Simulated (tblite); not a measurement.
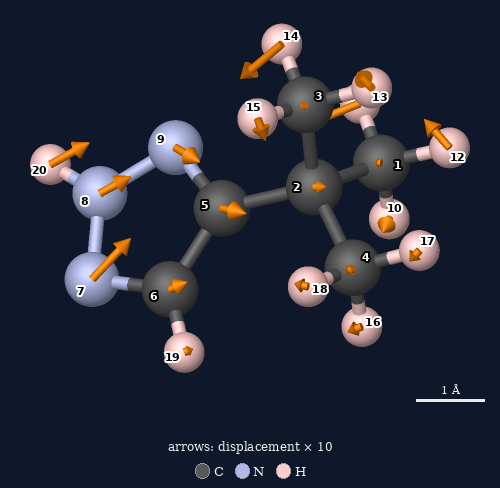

A relaxation of C6H11N3. The starting structure is drawn; orange arrows show the displacements, 10 times their true length. The two geometries are superimposed by the best rigid fit.

A ball-and-stick model, seen at a tilt.

The calculation used GFN2-xTB geometry optimisation, gas phase in tblite. 

Question: What did the optimiser do to the structure, and how much energy did it gain?

Answer: Over 39 geometry steps the energy falls by 3.84 kcal/mol. An H atom moves most after the best rigid fit: 0.097 Å. By element the largest moves are H 0.097 Å, N 0.084 Å, C 0.045 Å. Near-neighbour distances that change, for instance: N–N 1.348 → 1.312 Å, C–H 1.111 → 1.088 Å, C–C 1.520 → 1.498 Å, C–N 1.338 → 1.323 Å. Among the angles between lasting bonds that change: C–N–N 101.3° → 104.3°, C–C–H 112.6° → 110.0°, N–N–N 117.8° → 115.3°.

Time and hardware: the GFN2-xTB geometry optimisation behind this (20 atoms in its input) took 0.42 s on one thread of Intel Xeon Platinum 8259CL, with a peak memory of 0.18 GiB. The host was shared, so the time is rough.
